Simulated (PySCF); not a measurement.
**C3H9BSSi (SMILES CB1C[SiH2]SC1): density, localisation and related maps**

```xyz
15

C     2.0149   -0.4103    0.5337
B     0.5694    0.0837    0.1589
C    -0.7317   -0.4130    0.8860
Si   -2.1829   -0.3252   -0.3391
S    -1.3766    1.1575   -1.6585
C     0.3597    1.0950   -1.0335
H     2.1248   -0.6498    1.5888
H     2.7998    0.2905    0.2589
H     2.2175   -1.3329   -0.0117
H    -0.6366   -1.3835    1.3701
H    -0.9439    0.2962    1.6912
H    -3.4216    0.1941    0.2267
H    -2.3847   -1.5846   -1.0538
H     0.6051    2.1180   -0.7384
H     0.9824    0.8722   -1.9012
```

Geometry: GFN2-xTB.

Theory: CAM-B3LYP/def2-SVPD, SCF density, gas phase in PySCF.

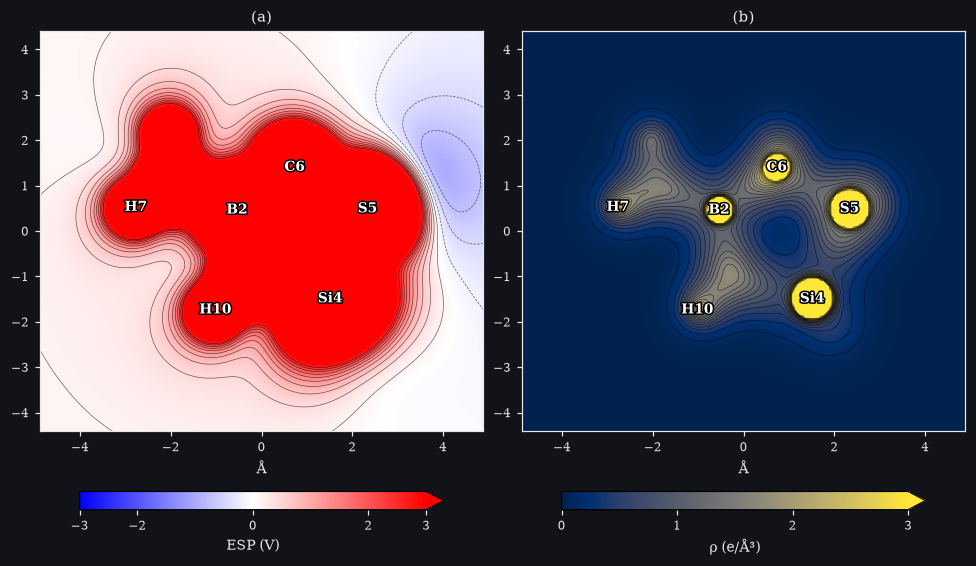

Figure 1. (a) molecular electrostatic potential; (b) electron density on the plane of atoms B2, C6 and S5.

> What do the fields say about this system?

Atoms in the plane: B, Si, S, C and H.
C–B (1.58 Å): the density is about 1.4 e/Å³ at the midpoint.
C–S (1.85 Å): the density is about 1.2 e/Å³ at the midpoint.
Si–S (2.14 Å): the density is about 0.83 e/Å³ at the midpoint.
In this plane, outside the dense part of the molecule, the potential is most negative (−1.0 V) near S5.

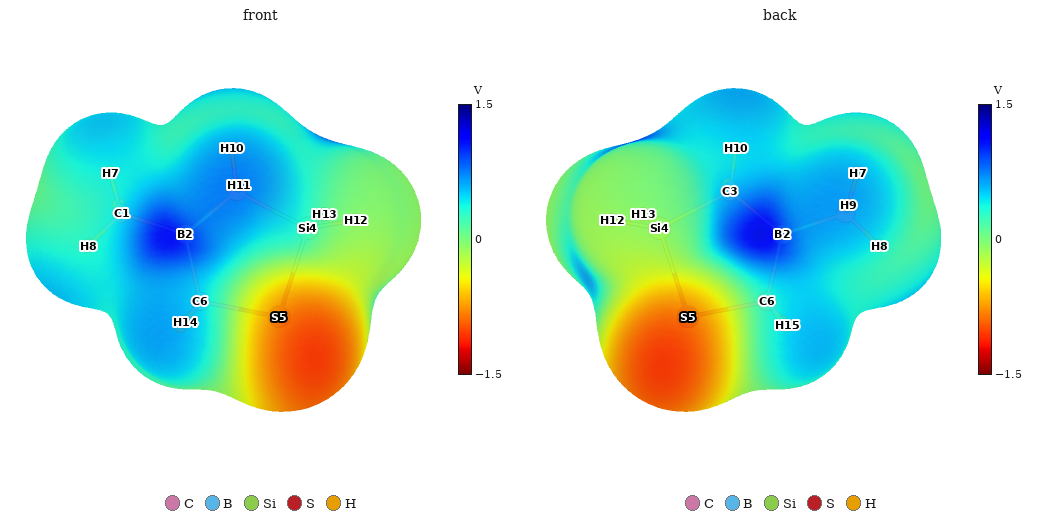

Figure 2. The molecular electrostatic potential painted on the density surface at 0.001 e/bohr³, seen from the front and from behind; the colour scale runs from red (negative) to blue (positive).

> Where is the surface potential most negative and most positive?

The most negative region (about −1.0 V) lies over S5, the most positive (about +1.1 V) over B2.

> How polar is the molecule by this calculation?

Its dipole moment is 2.53 D.

Cost: the TDDFT CAM-B3LYP/def2-SVPD run behind this (15 atoms in its input) took 74 s (wall time) on one thread of Arm Neoverse N1, with a peak memory of 0.92 GiB. The host was shared, so the time is rough.
